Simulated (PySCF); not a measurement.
H10OSi4 (SMILES O[Si]([SiH3])([SiH3])[SiH3])

Input

```
{"job": {"kind": "nmr", "xc": "PBE0", "basis": "pcSseg-1"}, "charge": 0, "multiplicity": 1}
Si    -1.225837    -1.344590     1.230523
Si    -0.183074    -0.097559    -0.473481
Si    -0.284681     2.174065     0.135600
Si     2.057296    -0.760588    -0.624237
O     -0.891894    -0.368387    -1.977843
H     -2.673994    -0.977309     1.341749
H     -1.131379    -2.813141     0.961388
H     -0.561032    -1.048195     2.538512
H     -1.709433     2.637187     0.160687
H      0.471341     3.030345    -0.830487
H      0.295769     2.355260     1.503102
H      2.698929    -0.490109     0.700795
H      2.166687    -2.221575    -0.921892
H      2.778212     0.014618    -1.679623
H     -1.817836    -0.115591    -2.050158
```

Run with:

```sh
OMP_NUM_THREADS=1 python cluster_run.py task.json out
```

Geometry: PBE0-D3(BJ)/def2-SVP.

Computed with PBE0/pcSseg-1, SCF density, gas phase, non-relativistic in PySCF.

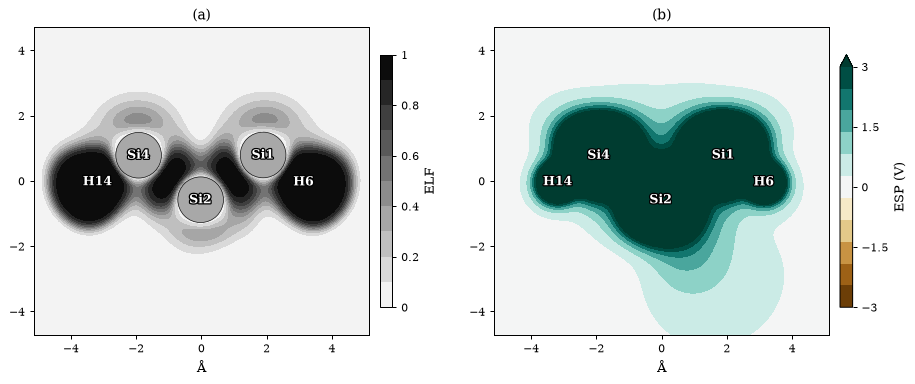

Figure 1. (a) electron localisation function; (b) molecular electrostatic potential on the plane of atoms Si2, Si1 and H6. Grey discs cover the atomic cores in the ELF map.

**Interpret the plot.**

Atoms in the plane: Si and H.
Si–Si (2.34 Å): the ELF peaks at about 1 between the atoms; localised, covalent bonding.
Si–H (1.49 Å): the ELF climbs to about 1 towards the hydrogen, as it does in any bond to H.
The potential has no marked negative region in this plane.

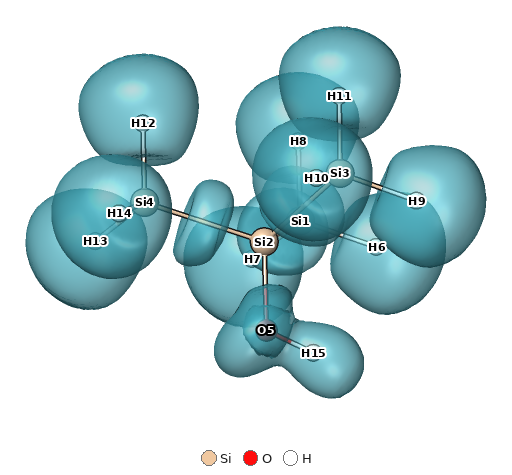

Figure 2. Isosurface of the electron localisation function at 0.75 (cyan), seen from one side. Only the valence region is drawn (cores and ρ < 0.01 e/Å³ removed).

**What do the ELF domains correspond to?**

At this value the surface marks out three regions between bonded Si–Si atoms (shared pairs), nine regions around hydrogen nuclei and one joined region spread over several atoms (H, O), in which their bonds and any lone pairs are merged. Along the contacts the grid gives the following. Si–O (1.68 Å): the ELF peaks at about 0.85 between the atoms; a polar covalent bond.

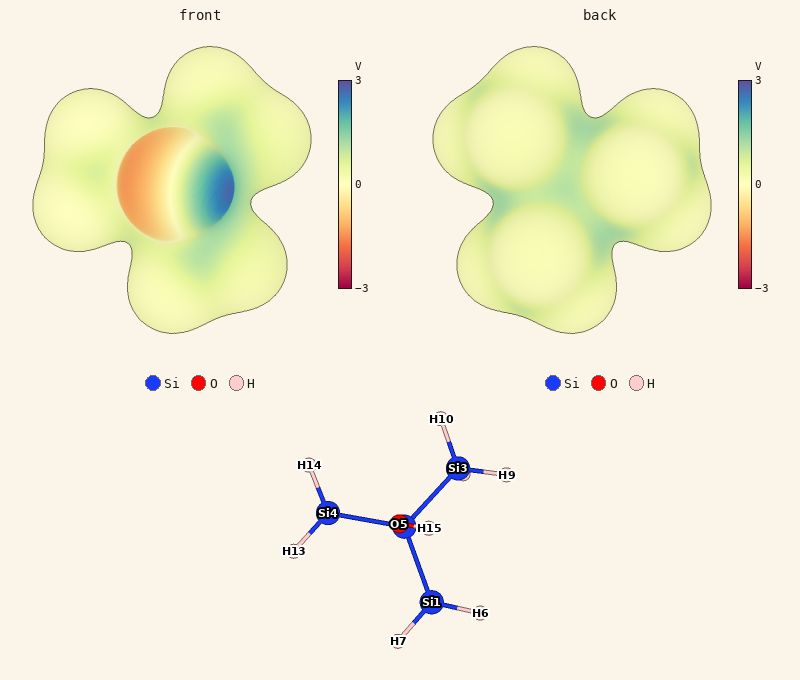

Figure 3. The molecular electrostatic potential painted on the density surface at 0.002 e/bohr³, seen from the front and from behind; the colour scale runs from red (negative) to blue (positive). The bare structure is drawn below in the same view.

**Which sites attract a positive test charge, and which a negative one?**

A positive charge is drawn to the negative regions and a negative charge to the positive ones. The most negative region (about −1.3 V) lies over O5, the most positive (about +2.6 V) over H15. O5 is a likely acceptor of a hydrogen bond.

**What dipole moment does the calculation give?**

Its dipole moment is 1.05 D.

Timing: the PBE0/pcSseg-1 NMR shielding run behind this (15 atoms in its input) took 25 s of wall time on one thread of Arm Neoverse V1, with a peak memory of 0.9 GiB. The host was shared, so the time is rough.
